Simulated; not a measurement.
# F on the N site in AlN: how the atoms around it move

F on the N site in AlN, a crystal with space group F4̄3m: charge state +2, in a supercell of 54 atoms. The atoms were relaxed with r²SCAN.

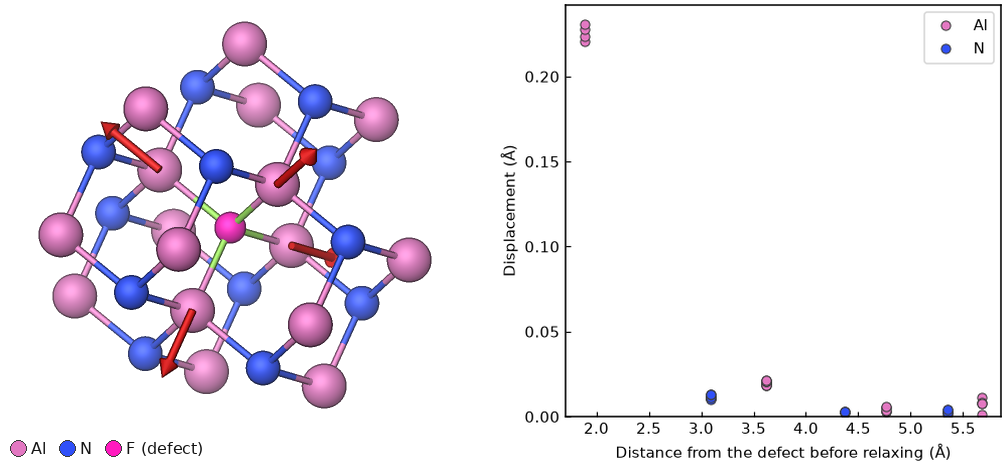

Left: the surroundings of the defect before relaxing, with arrows 7 times as long as the displacements. Right: how far each other atom moves.

The nearest neighbours of the F atom are four Al. Their distance from it grows from 1.89 to 2.12 Å on average. The largest displacement of another atom is 0.23 Å; beyond 4.6 Å, half the shortest distance between a defect and its periodic image, no atom moves by more than 0.02 Å.

The run (relaxation of atoms, r2SCAN, Al27N26F, 54 atoms, charge +2, k-mesh 1×1×1, cutoff 500 eV) took 49 s on 4 threads of Arm Neoverse V1, shared host.
